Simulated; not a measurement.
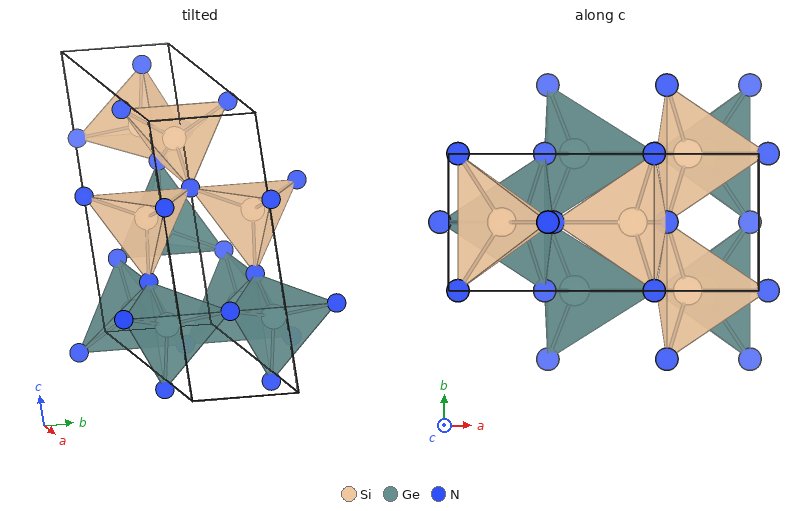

Shown here is a polyhedral view of the crystal, taken slightly off an axis and along the c axis. One conventional unit cell is framed, with atoms on its boundary repeated. Some atoms of the next cells are drawn as well.

Si$_{3}$Ge$_{3}$N$_{8}$, space group Pm (No. 6), a = 7.809 Å, b = 2.992 Å, c = 7.835 Å, α = 90.00°, β = 119.88°, γ = 90.00°. Its origin is a structure type filled with these elements by a generator (whether the compound takes this form wasn't checked). Earlier steps of the study may have refined or changed the cell and positions. It was run through an electronic-structure code as a DFT input.

This one geometry was computed with an electronic-structure code (DFT, plane waves, PAW) at five levels of theory: HSE06, r2SCAN, PBE0, PBE and PBE with spin-orbit coupling. It was relaxed beforehand with r2SCAN.

Which level gives the highest pressure at this volume, and what does that say about its equilibrium volume?

Highest: PBE (6.1 GPa) and PBE with spin-orbit coupling (6.1 GPa), which points to the largest equilibrium volume. Lowest, with the smallest volume: HSE06 (-0.6 GPa) and PBE0 (-0.8 GPa). Levels within 0.5 GPa of each other can't be told apart.

How does the band gap change with the level of theory?

PBE: a gap of 3.38 eV, indirect; PBE with spin-orbit coupling: a gap of 3.38 eV, indirect; r2SCAN: a gap of 3.90 eV, indirect; HSE06: a gap of 4.91 eV, indirect; PBE0: a gap of 5.66 eV, indirect.

Collect the results in a table.

| level | cutoff (eV) | k-mesh of the run's cell | gap (eV) | pressure (GPa) |
| --- | --- | --- | --- | --- |
| HSE06 | 420 | 2×6×2 | 4.91 | -0.6 |
| r2SCAN | 500 | 4×8×4 | 3.90 | 0.0 |
| PBE0 | 420 | 2×6×2 | 5.66 | -0.8 |
| PBE | 420 | 4×8×4 | 3.38 | 6.1 |
| PBE with spin-orbit coupling | 420 | 4×8×4 | 3.38 | 6.1 |

Gaps are taken on the k-mesh, the band path or extra points of each run.

Timing: 5 timed runs behind this (inputs of 14 atoms) took 22 s to 1.9 min of wall time each (median 32 s), on one NVIDIA H100 GPU, with 2 threads of AMD EPYC 7R13 (Zen 3). Among them: r2SCAN single point, 23 s; PBE band structure, 32 s; HSE06 single point, 1.9 min; PBE0 single point, 1.9 min. This isn't a like-for-like benchmark. The hosts were shared, and the program was a development build.
